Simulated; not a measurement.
# Relaxing 70SiO₂–16B₂O₃–7Na₂O–7K₂O (mol %) glass with density-functional theory

A 70SiO₂–16B₂O₃–7Na₂O–7K₂O (mol %) glass at 2.33 g/cm³. 146 atoms were held at 3000 K as a melt, then quenched to 300 K at 20 K/ps, with Guillot and Sator's pair potential (2007) with the boron terms of Wang and co-workers (2018). After that the atoms were relaxed with LDA in the fixed cell. At this density LDA finds a pressure of −3.2 GPa: the cell would rather shrink. The plots compare the cell that the potential left with the relaxed one, as smoothed shares.

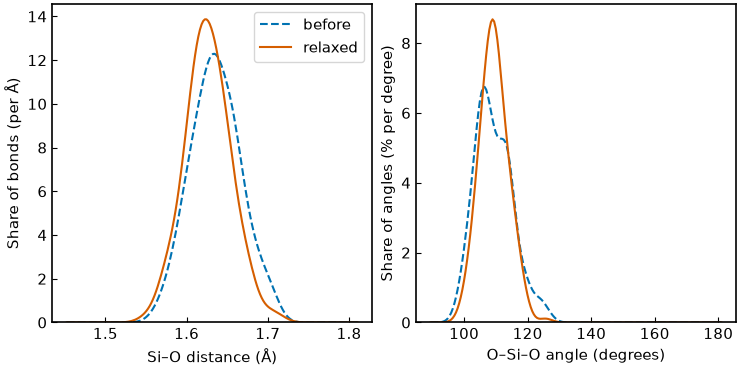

The mean Si–O bond goes from 1.636 to 1.626 Å, and its spread from 0.030 to 0.028 Å. The O–Si–O angles average 109.4° before and 109.4° after, with standard deviations of 5.8° and 4.4°. The relaxation frees 104 meV per atom; the start was a snapshot at 300 K, so about 39 meV of it is heat, and part of the first spread is thermal motion. No Si atom changes its number of O neighbours.

Values given without a source come from calculations.

Wall times of the underlying runs (LDA, K6Na6Si31B14O89, 146 atoms, k-mesh 1×1×1, cutoff 420 eV), all on 4 threads of Arm Neoverse V2, shared host:

| run | wall time |
| --- | --- |
| SCF | 28 s |
| relaxation of atoms | 12 min |
